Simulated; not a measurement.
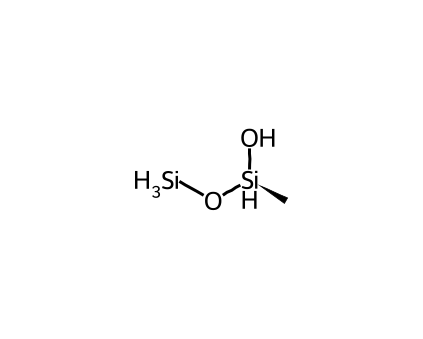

The drawing above gives the connectivity. The computed structure is the end point of a PBE0-D4/def2-TZVP optimisation. No frequency run is at hand to confirm it as a minimum.

What does the molecule look like in three dimensions?

It has 13 atoms: 1 carbon, 8 hydrogen, 2 oxygen and 2 silicon (CH₈O₂Si₂). As SMILES it reads `C[Si@H](O)O[SiH3]`. It has no ring. Among its groups: Si–H bond, Si–O bond. This geometry has C1 symmetry. Coordination: 1 C tetrahedral; 2 Si tetrahedral; 2 O bent.

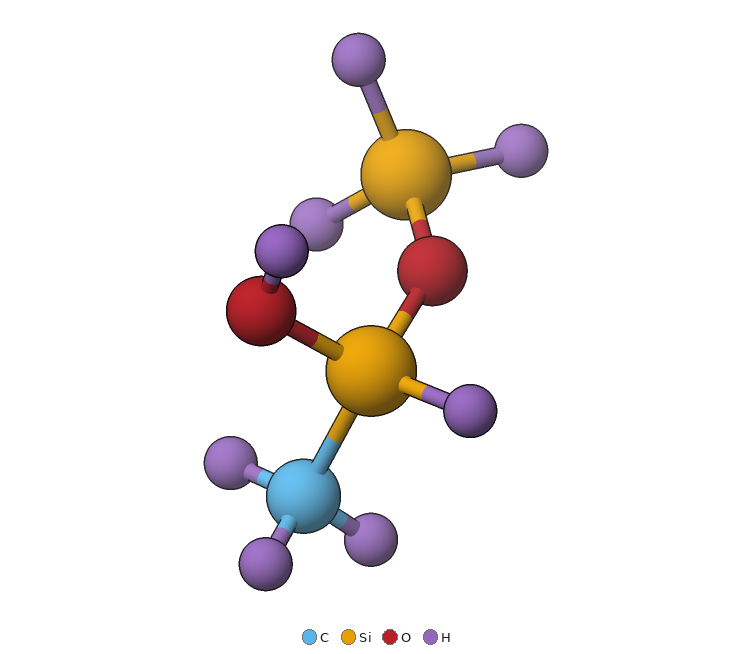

The PBE0-D4/def2-TZVP relaxation behind this (13 atoms in its input) took 52 s on one NVIDIA H100 GPU, with 2 threads of AMD EPYC 7R13. The host and GPU were shared with other jobs. The program was a development build.
